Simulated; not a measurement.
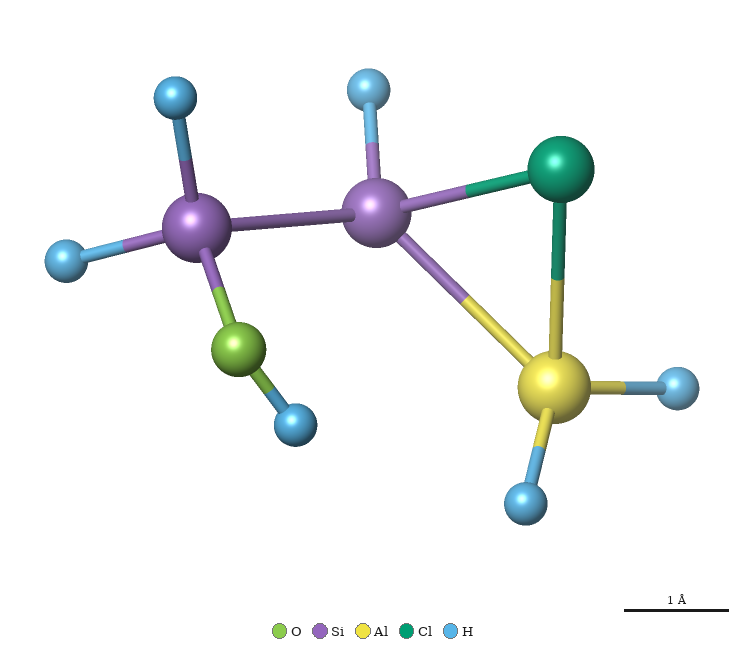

Starting geometry of the run.

The calculation was set up as follows.

```yaml
crystal:
  periodic: [false, false, false]
  atoms:
    - {symbol: O, position_ang: [-1.816065, 1.239824, -0.199533]}
    - {symbol: Si, position_ang: [-1.157374, 0.306583, -1.386704]}
    - {symbol: Si, position_ang: [0.727512, -0.763124, -0.493413]}
    - {symbol: Al, position_ang: [1.112488, -0.611382, 1.871109]}
    - {symbol: Cl, position_ang: [1.969648, 0.949567, 0.202976]}
    - {symbol: H, position_ang: [-1.707667, 0.956646, 0.710902]}
    - {symbol: H, position_ang: [-2.096831, -0.751509, -1.859176]}
    - {symbol: H, position_ang: [-0.844936, 1.206978, -2.523710]}
    - {symbol: H, position_ang: [1.593351, -1.439568, -1.498266]}
    - {symbol: H, position_ang: [2.332021, -1.324788, 2.574143]}
    - {symbol: H, position_ang: [-0.046845, 0.173675, 2.622373]}
basis:
  gaussian: {orbitals: def2-SVP}
hamiltonian: {xc: {name: r2SCAN}, dispersion: d4}
md: {timestep: 0.5 fs, n_steps: 50, ensemble: nve, temperature: 1000, initial_velocities: maxwell_boltzmann, seed: 797}
```

Command:

```sh
dft run in.yaml --threads 4 --pin off --events-out ev --progress --plain --max-ram 10444MiB
```

What the program printed (its end):

```
mean field -37003.91785684 eV, -1359.8688990823 hartree, gradient 1.3e-5 eV, S^2 0.000000; 1 other end points of the search recorded, 0 dependent functions left out
the calculation of the forces begins
reference -37003.91786980 eV, -1359.8688995586 hartree; 36, 36 occupied and 80, 80 virtual orbitals, 1271 factors
md step    50: t =    25.00 fs  T =   255.9 K  F+E_penalty+E_count = -37003.99556608 eV  E_kin = 0.297731 eV  conserved = -37003.69783497 eV  (30 SCF iters, 3 dispersion substeps)
Total energy: -37003.99557904 eV, -1359.8717553206 hartree
Atom 0 at    -1.853686     1.195210    -0.141994 Å, force     0.674940    -0.001254    -1.069275 eV/Å
Atom 1 at    -1.063025     0.317035    -1.398406 Å, force    -0.980709     1.578673     1.524749 eV/Å
Atom 2 at     0.700750    -0.771809    -0.483691 Å, force     1.025027    -0.114106    -0.213116 eV/Å
Atom 3 at     1.028663    -0.641710     1.902572 Å, force     0.882210    -0.278168    -0.050531 eV/Å
Atom 4 at     1.988638     1.009794     0.132223 Å, force     0.053737    -0.611888     0.164451 eV/Å
Atom 5 at    -1.921385     0.885404     0.765285 Å, force     0.076650    -0.328231    -0.004623 eV/Å
Atom 6 at    -1.833453    -0.979014    -1.420114 Å, force    -0.403939     0.172730    -1.142159 eV/Å
Atom 7 at    -0.832979     1.508738    -2.399860 Å, force    -0.400243    -1.486231     0.326214 eV/Å
Atom 8 at     1.517983    -1.780151    -1.357454 Å, force    -0.416913     0.743608     0.541463 eV/Å
Atom 9 at     2.212329    -1.720932     2.192051 Å, force    -0.291974     0.378974     0.113931 eV/Å
Atom 10 at     0.376552     0.259952     3.034365 Å, force    -0.218785    -0.054107    -0.191103 eV/Å
Dipole moment:    -0.249449    -0.313847    -0.186637 e Å
```

The calculation finished and met its thresholds.

Timing: the calculation behind this (11 atoms in its input) took 1.8 min (wall time) on 4 threads of AMD EPYC 7B13. The host was shared with other jobs. The program was a development build.
